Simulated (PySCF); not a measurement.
**C2H7Al: one change and its effect**

System: C2H7Al, SMILES C[CH2][AlH2].
Method of the first run: GIAO PBE0/6-311+G(2d,p) NMR shielding, non-relativistic, gas phase (PySCF 2.14.0).

The geometry comes from this level: PBE0-D3(BJ)/def2-SVP. Text and figures count atoms from 1; the logs count them from 0 in places.

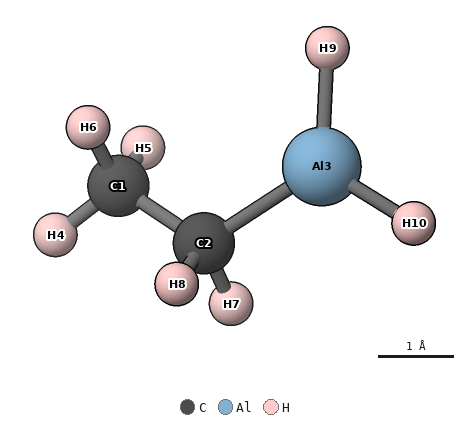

Figure 1. The structure (ball-and-stick view, seen at a tilt; atoms are numbered from 1 in the order of the input). Sticks mark near contacts. Bond lengths as drawn: Al–C 1.96 Å, Al–H 1.60 Å, C–C 1.53 Å and C–H 1.10 to 1.11 Å.

Input, the first run:
```
{"job": {"kind": "nmr", "xc": "PBE0", "basis": "6-311+G(2d,p)", "pop": true}, "charge": 0, "multiplicity": 1}
C     -1.217279    -0.052658     0.543390
C     -0.190657     0.258176    -0.544721
Al     1.688422    -0.178309    -0.172847
H     -2.243568     0.218422     0.244688
H     -1.000396     0.488674     1.478434
H     -1.230349    -1.124364     0.800522
H     -0.223291     1.331413    -0.816946
H     -0.456715    -0.255783    -1.489402
H      2.124206    -0.854753     1.205124
H      2.799804     0.148379    -1.269418
```

The first line tells a small driver script what to run in PySCF; the rest is the geometry in Å.

Launched with:
```bash
OMP_NUM_THREADS=1 python <driver script> task.json out
```

Hardware: 1 CPU thread, shared host.

Output (the first run):
```
coarse grid: 8136 points
cycle   1  E = -322.6018344511  dE = -1.423e-01  |g| = 3.875e-01  |ddm| = 2.237e+00
cycle   2  E = -322.5819495077  dE =  1.988e-02  |g| = 4.725e-01  |ddm| = 6.910e-01
cycle   3  E = -322.6416809898  dE = -5.973e-02  |g| = 3.379e-02  |ddm| = 3.988e-01
cycle   4  E = -322.6419852929  dE = -3.043e-04  |g| = 9.862e-03  |ddm| = 3.880e-02
cycle   5  E = -322.6420024318  dE = -1.714e-05  |g| = 3.621e-03  |ddm| = 8.889e-03
cycle   6  E = -322.6420055308  dE = -3.099e-06  |g| = 6.157e-04  |ddm| = 2.606e-03
final grid: 71912 points
cycle   7  E = -322.6391481056  dE = -2.058e-05  |g| = 5.801e-03  |ddm| = 2.528e-02
cycle   8  E = -322.6391429171  dE =  5.189e-06  |g| = 7.283e-03  |ddm| = 9.294e-03
cycle   9  E = -322.6391567332  dE = -1.382e-05  |g| = 3.173e-04  |ddm| = 5.278e-03
cycle  10  E = -322.6391567545  dE = -2.130e-08  |g| = 1.274e-04  |ddm| = 3.058e-04
cycle  11  E = -322.6391567582  dE = -3.683e-09  |g| = 2.605e-05  |ddm| = 9.288e-05
cycle  12  E = -322.6391567583  dE = -1.750e-10  |g| = 2.626e-06  |ddm| = 2.567e-05
converged SCF energy = -322.6391567583

GIAO shielding tensors (ppm)
atom      isotropic    diamagn.    paramagn.     s11        s22        s33       span
  0 C      176.189     243.006     -66.817    168.556    171.717    188.293     19.738
  1 C      176.615     243.375     -66.761    154.246    187.195    188.403     34.156
  2 Al     264.249     793.877    -529.628    167.022    263.324    362.402    195.381
  3 H       30.167      29.306       0.861     25.350     28.346     36.806     11.456
  4 H       30.406      29.800       0.605     26.581     28.398     36.238      9.657
  5 H       30.390      29.794       0.596     26.560     28.401     36.209      9.648
  6 H       31.037      29.836       1.201     26.685     29.956     36.471      9.786
  7 H       31.071      29.820       1.251     26.706     29.988     36.519      9.813
  8 H       25.812      27.688      -1.876     24.070     24.262     29.104      5.034
  9 H       25.868      27.924      -2.057     23.782     24.140     29.681      5.899
```

The input of the second run differs as follows (lines with − go, lines with + come):
```diff
-"basis": "6-311+G(2d,p)"
+"basis": "6-31G*"
```

Predict how the results change.

The total energy of the second run is 30.7 kcal/mol higher, which measures the change of settings and not a stability. The HOMO goes from −7.55 to −7.40 eV. The LUMO goes from −1.36 to −1.24 eV. Of all shieldings, the largest change is that of Al3, by +58.1 ppm. The number of SCF iterations is the same. The basis functions go from 131 to 60.

Output (the second run):
```
coarse grid: 8136 points
cycle   1  E = -322.5824185688  dE = -1.349e-01  |g| = 3.794e-01  |ddm| = 2.441e+00
cycle   2  E = -322.5662841384  dE =  1.613e-02  |g| = 4.490e-01  |ddm| = 7.621e-01
cycle   3  E = -322.6225848216  dE = -5.630e-02  |g| = 2.520e-02  |ddm| = 4.362e-01
cycle   4  E = -322.6227817547  dE = -1.969e-04  |g| = 8.240e-03  |ddm| = 3.730e-02
cycle   5  E = -322.6227977954  dE = -1.604e-05  |g| = 3.078e-03  |ddm| = 9.575e-03
cycle   6  E = -322.6228002008  dE = -2.405e-06  |g| = 1.585e-04  |ddm| = 2.491e-03
final grid: 71912 points
cycle   7  E = -322.5902305475  dE = -6.385e-06  |g| = 5.921e-03  |ddm| = 1.142e-02
cycle   8  E = -322.5902255519  dE =  4.996e-06  |g| = 7.360e-03  |ddm| = 1.187e-02
cycle   9  E = -322.5902402406  dE = -1.469e-05  |g| = 2.462e-04  |ddm| = 6.496e-03
cycle  10  E = -322.5902402545  dE = -1.382e-08  |g| = 8.761e-05  |ddm| = 2.695e-04
cycle  11  E = -322.5902402564  dE = -1.891e-09  |g| = 1.468e-05  |ddm| = 7.869e-05
cycle  12  E = -322.5902402564  dE = -5.991e-11  |g| = 1.620e-06  |ddm| = 1.895e-05
converged SCF energy = -322.5902402564

GIAO shielding tensors (ppm)
atom      isotropic    diamagn.    paramagn.     s11        s22        s33       span
  0 C      182.224     244.995     -62.770    174.592    178.314    193.767     19.176
  1 C      183.755     243.244     -59.489    163.178    190.897    197.190     34.012
  2 Al     322.342     796.607    -474.266    224.634    324.033    418.357    193.723
  3 H       30.714      28.808       1.906     25.860     29.121     37.161     11.301
  4 H       30.743      29.340       1.403     26.778     28.924     36.527      9.749
  5 H       30.725      29.336       1.388     26.752     28.924     36.498      9.745
  6 H       31.606      28.880       2.726     27.024     30.472     37.321     10.297
  7 H       31.641      28.878       2.763     27.047     30.501     37.375     10.329
  8 H       25.766      28.690      -2.924     23.586     24.354     29.358      5.772
  9 H       25.920      28.407      -2.486     23.490     24.408     29.863      6.373
```

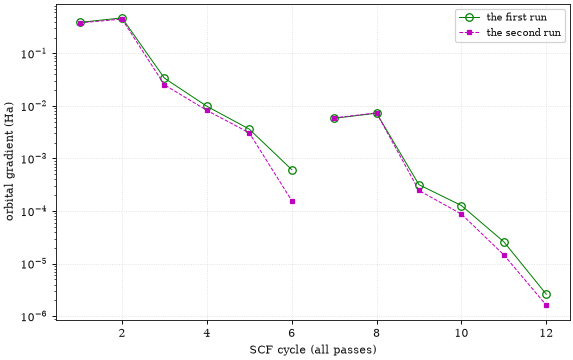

Figure 2. Convergence of the two runs: orbital gradient against the SCF cycle. A break in a curve parts two SCF passes (coarse and final grid). The first run takes 12 cycles in all, and the second run takes 12.

The two runs side by side:

```tsv
quantity	the first run	the second run
outcome	converged	converged
total energy (hartree)	−322.639157	−322.590240
HOMO (eV)	−7.55	−7.40
LUMO (eV)	−1.36	−1.24
dipole moment (D)	0.73	0.74
shielding of C1 (ppm)	176.2	182.2
shielding of C2 (ppm)	176.6	183.8
shielding of Al3 (ppm)	264.2	322.3
shielding of H4 (ppm)	30.2	30.7
shielding of H5 (ppm)	30.4	30.7
shielding of H7 (ppm)	31.0	31.6
shielding of H8 (ppm)	31.1	31.6
SCF iterations	12	12
basis functions	131	60
wall time (shared host)	6.7 s	2.9 s
```

Hardware for the timed runs behind this: one thread of Arm Neoverse V2. The machines were shared with other jobs.
